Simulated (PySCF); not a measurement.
# Excited-state calculation of C₁₃F₄

System: C₁₃F₄.
Method: TDA CAM-B3LYP/6-31G*, vertical, gas phase, core orbitals frozen in the response, virtual orbitals cut by energy (PySCF 2.14.0).

The geometry comes from this level: GFN2-xTB.

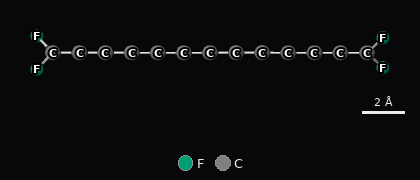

**Figure 1.** The structure (ball-and-stick view, seen on its broad side).

## Input
```
{"job": {"kind": "uv", "basis": "6-31G*", "grid": 1, "kgrid": 0, "vcut": 1.0, "nstates": 3, "ntriplets": 2, "tda": true, "delta": ["ip_vertical"], "pop": false, "xc": "CAM-B3LYP", "scf": {"conv": 0.0001}}, "charge": 0, "multiplicity": 1}
F      8.239221     1.565301     1.512135
C      7.570126     1.246668     0.406930
F      8.414809     1.157768    -0.617575
C      6.277178     1.050568     0.337211
C      5.029573     0.860713     0.265153
C      3.767629     0.667119     0.197373
C      2.514092     0.478667     0.137182
C      1.255910     0.285009     0.071348
C      0.000466     0.092298     0.000143
C     -1.255069    -0.101005    -0.069433
C     -2.514065    -0.291458    -0.135156
C     -3.767516    -0.480824    -0.201849
C     -5.030148    -0.672440    -0.271512
C     -6.278247    -0.863216    -0.338704
C     -7.571627    -1.059538    -0.406587
F     -8.477387    -0.117478    -0.658868
F     -8.179146    -2.231098    -0.233737
```

The first line tells a small driver script what to run in PySCF; the rest is the geometry in Å.

Hardware: 1 CPU thread, shared host.

Launched with:
```bash
OMP_NUM_THREADS=1 python <driver script> task.json out
```

## The program's output
```
nearly dependent basis: matrix products in double precision
final grid: 85565 points
cycle   1  E = -893.6274973417  dE =  4.232e+00  |g| = 1.129e+00  |ddm| = 2.527e+02
cycle   2  E = -893.2538994696  dE =  3.736e-01  |g| = 1.728e+00  |ddm| = 8.055e+00
cycle   3  E = -893.8828313703  dE = -6.289e-01  |g| = 3.000e-01  |ddm| = 3.631e+00
cycle   4  E = -893.9087441903  dE = -2.591e-02  |g| = 1.500e-01  |ddm| = 2.663e+00
cycle   5  E = -893.9177509331  dE = -9.007e-03  |g| = 6.204e-02  |ddm| = 4.248e-01
cycle   6  E = -893.9191388898  dE = -1.388e-03  |g| = 1.794e-02  |ddm| = 1.689e-01
cycle   7  E = -893.9196570182  dE = -5.181e-04  |g| = 9.655e-03  |ddm| = 1.196e-01
cycle   8  E = -893.9197785795  dE = -1.216e-04  |g| = 6.972e-03  |ddm| = 6.571e-02
cycle   9  E = -893.9198246078  dE = -4.603e-05  |g| = 1.575e-03  |ddm| = 3.264e-02
converged SCF energy = -893.9198246078
Vertical ionisation energy (delta-SCF) = 7.3480 eV   <S^2> = 0.913

Static polarisability (au): isotropic 387.390, principal 36.622 36.640 1088.909

Singlet excitations
state   eV       nm        f      main configurations
  1   1.6615    746.2   0.00000   H-1->L 0.46, H->L+1 0.46
  2   1.7491    708.8   0.00000   H->L 0.46, H-1->L+1 0.45
  3   2.3716    522.8   0.00000   H-1->L+1 0.47, H->L 0.47

Triplet excitations (Tamm-Dancoff, eV): 1.1476 1.2798
```

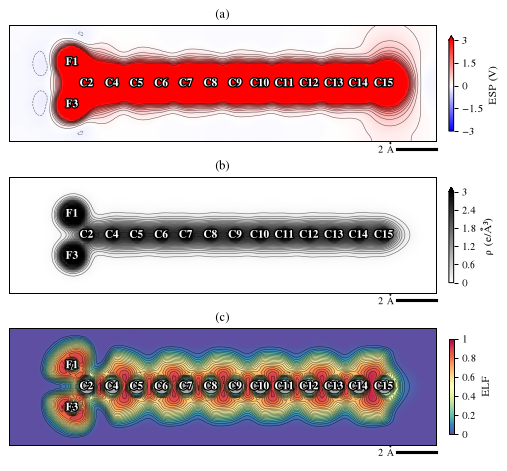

**Figure 2.** (a) electrostatic potential; (b) total electron density; (c) ELF on the plane of atoms F1, C2 and F3. Grey discs, where drawn, cover atomic cores. The section cuts through F and C sites. C–C (1.31 Å): ρ at the midpoint is about 2.4 e/Å³; the ELF peaks at about 0.95 between the atoms (a multiple bond by its length, whose ELF region spreads away from the axis). The potential has no marked negative region in this plane.

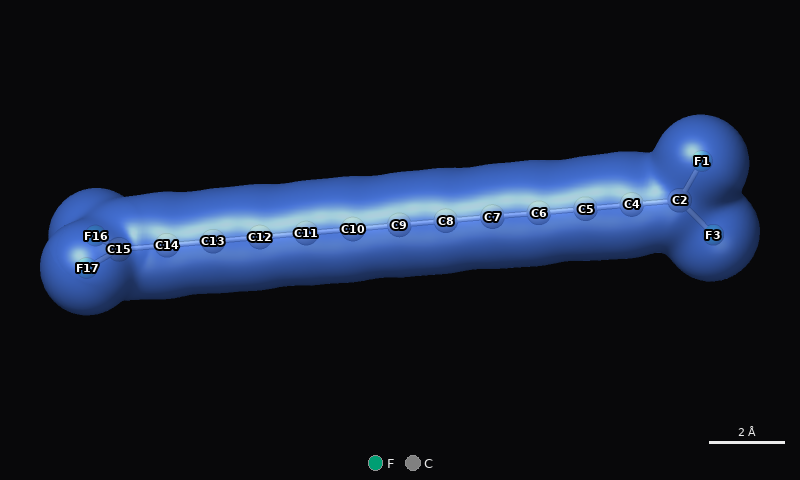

**Figure 3.** Isosurface of the total electron density at 0.05 e/Å³ (blue), seen at a tilt. At this value the surface is in one piece. On the grid the lowest density along these lines, outside the cores, is 2.5 e/Å³ (C–C, 1.26 Å), 1.9 e/Å³ (C–F, 1.33 Å) and 2.4 e/Å³ (C–C, 1.31 Å).

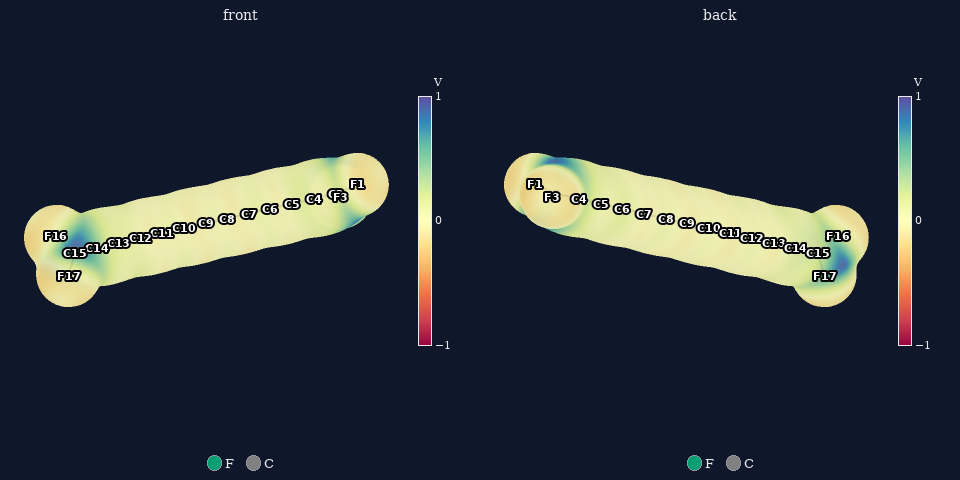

**Figure 4.** The electrostatic potential painted on the density surface at 0.001 e/bohr³, seen at a tilt and from behind; the colour scale runs from red (negative) to blue (positive). Its dipole moment is zero.

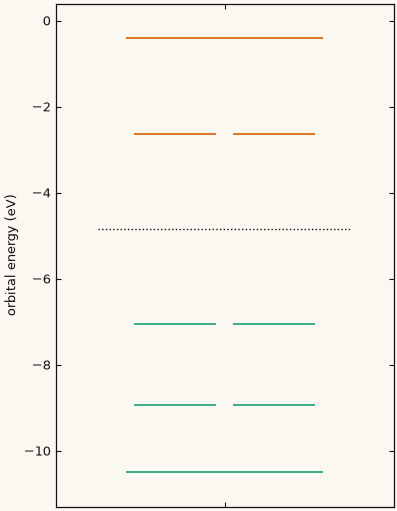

**Figure 5.** Orbital energies near the frontier; the dotted line parts filled from empty levels, and levels within 0.02 eV of each other stand side by side. Highest filled −7.06 eV, lowest empty −2.64 eV, 4.42 eV apart.

## Summary

| quantity | value |
| --- | --- |
| outcome | converged |
| total energy | −893.919825 hartree |
| HOMO | −7.06 eV |
| LUMO | −2.64 eV |
| dipole moment | 0.00 D |
| mean polarisability | 387.39 a.u. |
| vertical ionisation energy | 7.35 eV |
| lowest singlet excitation | 1.66 eV |
| wall time | 69 s |
| peak memory | 0.6 GiB |

Settings chosen away from the usual ones: CAM-B3LYP/6-31G*; 3 states, TDA, virtual cutoff 1.0; conv 0.0001.

Hardware: one thread of Arm Neoverse V1. The machine was shared with other jobs.
